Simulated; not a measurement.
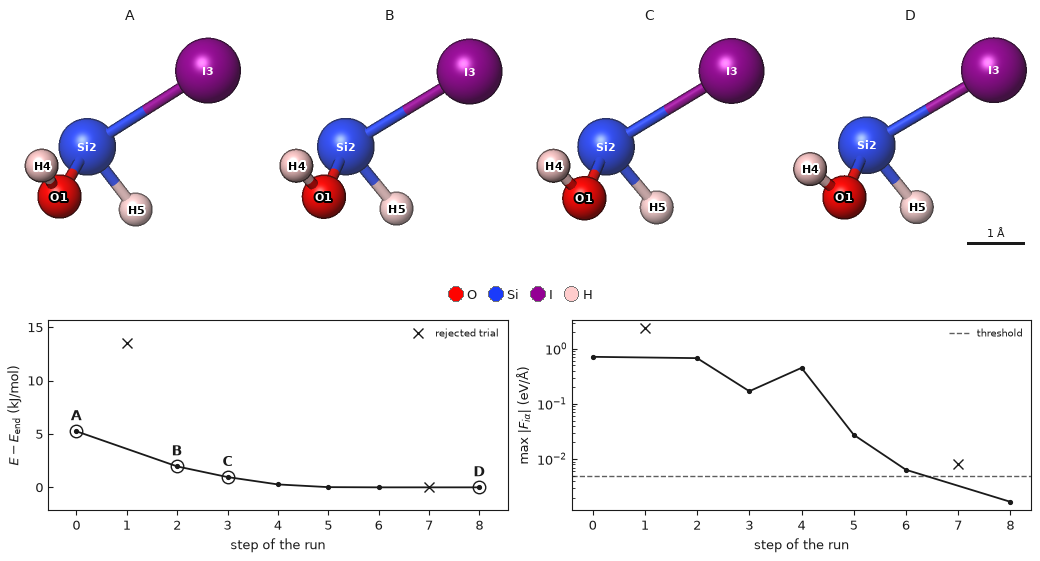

Frames of a relaxation of SiH2OI (charge −1), marked on the history of the run. Style: ball-and-stick. Shown from a free direction.

These are results of RKS PBE0-D4/def2-TZVPD, not measurements.

Input file:
```yaml
crystal:
  periodic: [false, false, false]
  atoms:
    - {symbol: O, position_ang: [-0.375690, -1.152970, 0.136440]}
    - {symbol: Si, position_ang: [0.542670, 0.013450, -0.699540]}
    - {symbol: I, position_ang: [-0.526940, 2.288930, 0.350530]}
    - {symbol: H, position_ang: [-1.303160, -1.138680, -0.073880]}
    - {symbol: H, position_ang: [1.663110, -0.010740, 0.286460]}
basis:
  gaussian: {orbitals: def2-TZVPD}
total_charge: -1
hamiltonian: {xc: pbe0, dispersion: d4}
relax: {f_tol: 0.005, max_steps: 200}
```

Command:
```bash
dft run in.yaml --threads 2 --pin off --events-out ev --progress --plain --max-ram 4352MiB
```

**What happens along the run?**

H4 moves most after the best rigid fit: 0.22 Å. Largest moves by element: H 0.22 Å, I 0.14 Å, O 0.13 Å, Si 0.09 Å. Some distances before and after: Si2–H5 1.493 → 1.536 Å, Si2–I3 2.725 → 2.745 Å, O1–Si2 1.704 → 1.716 Å, O1–H4 0.951 → 0.958 Å. Bond angles that change, for instance: Si2–O1–H4 114.0° → 109.3°, I3–Si2–H5 93.1° → 90.2°. Among other motions, groups turn about O1–Si2 by about 25°. Over 6 accepted moves (8 points after the start) the energy falls by 5.26 kJ/mol. Largest force component: 0.72 eV/Å at the start, 0.0017 eV/Å at the end. The line search rejected the trial steps at points 1, 7 of the run, counted from 0. Cost: 36 s on 2 threads of Arm Neoverse V1, with other jobs on the host. From step 0 to 2: O and H atoms move most (0.10 Å), energy −3.29 kJ/mol. From step 2 to 3: H4 moves most (0.08 Å), energy −1.00 kJ/mol. From step 3 to 8: H4 moves most (0.08 Å), energy −0.96 kJ/mol.

| step | E − E(0), kJ/mol | largest force component, eV/Å | note |
| --- | --- | --- | --- |
| 0 | 0.00 | 0.7166 |  |
| 1 | 8.29 | 2.3490 | rejected |
| 2 | -3.29 | 0.6785 |  |
| 3 | -4.29 | 0.1703 |  |
| 4 | -4.98 | 0.4520 |  |
| 5 | -5.24 | 0.0276 |  |
| 6 | -5.26 | 0.0064 |  |
| 7 | -5.25 | 0.0080 | rejected |
| 8 | -5.26 | 0.0017 |  |
